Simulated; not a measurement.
Consider V(110).

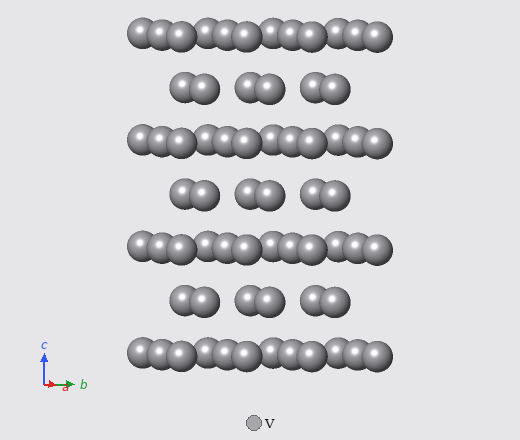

The structure (vanadium grey). 2×3×1 cells are drawn. Some periodic images of atoms are drawn too.

The cell holds 7 atoms: 7 V. Its edges and angles: a = 2.615 Å, b = 2.615 Å, c = 30.813 Å, α = 90.0°, β = 90.0°, γ = 70.5°. Vacuum lies along c.

```xyz
7
Lattice="2.1355 -1.5100 0.0000 2.1355 1.5100 0.0000 0.0000 0.0000 30.8128" Properties=species:S:1:pos:R:3
V     0.0000    0.0000    9.0000
V     2.1355    0.0000   11.1355
V     0.0000    0.0000   13.2709
V     2.1355    0.0000   15.4064
V     0.0000    0.0000   17.5418
V     2.1355    0.0000   19.6773
V     0.0000    0.0000   21.8128
```

Level of theory: plane-wave DFT, PBE, built-in PAW. Settings: metal V, face 110, setting PBE, built-in PAW (420 eV). The main runs have no spin polarisation; a magnetic state could lie lower and would change these results.

Running mean over 2.135 Å of the planar mean; the ramp of the sawtooth is left out.

Question: Predict the electron's electrostatic potential energy less the Fermi level against z.

In the vacuum the potential turns flat, and its height over the Fermi level, 4.77 eV, is the work function of the face beside that plateau.

Electron's electrostatic potential energy less the Fermi level against z:

```
z (Å)  electron's electrostatic potential energy less the Fermi level (eV)
    4                                                                 4.77
    6                                                                 4.64
    8                                                                -3.01
   10                                                                -7.77
   12                                                                -7.73
   14                                                                -7.74
   16                                                                -7.74
   18                                                                -7.72
   20                                                                -7.74
   22                                                                -7.64
   24                                                                 3.93
   26                                                                 4.77
```

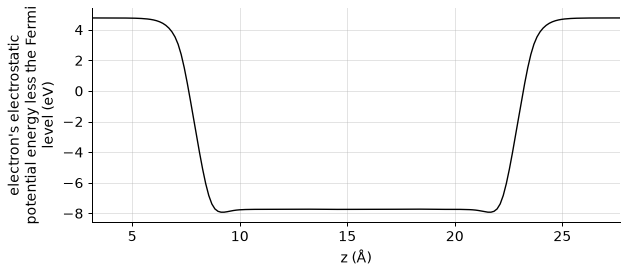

Electron's electrostatic potential energy less the Fermi level, plotted against z.

Measured cost of this study's runs, whether or not they are used above (V, 7 atoms, k-mesh 16×16×1), all on 2 threads of Arm Neoverse N1, shared host:

| run | level | cutoff | wall time |
| --- | --- | --- | --- |
| SCF | PBE | 420 eV | 2.8 min |
| SCF | LDA | 420 eV | 2.5 min |
| SCF | PBEsol | 420 eV | 2.3 min |
| SCF | RPBE | 420 eV | 2.5 min |
| SCF | r2SCAN | 500 eV | 4.5 min |
| SCF | PBE | 1410 eV | 26 min |
| SCF | PBE | 1142.9 eV | 12 min |
| SCF | LDA | 1142.9 eV | 14 min |
| relaxation of atoms | PBE | 420 eV | 6.8 min |
| SCF (altered settings) | PBE | 420 eV | 5.7 min |

[Logs are printed without paths, hosts, clocks, repeated set-up lines and the standing remarks that a program may print on its own settings, such as how far it seeks lower states.]

[Hosts, paths, dates, database ids (printed as entryN), source tags and the programs' standing remarks are cut or masked in the printed files.]

[Maps of the electrostatic potential energy from the program leave out the sawtooth potential of an applied field or a dipole correction, so their vacuum need not be flat; planar profiles and work functions include it.]
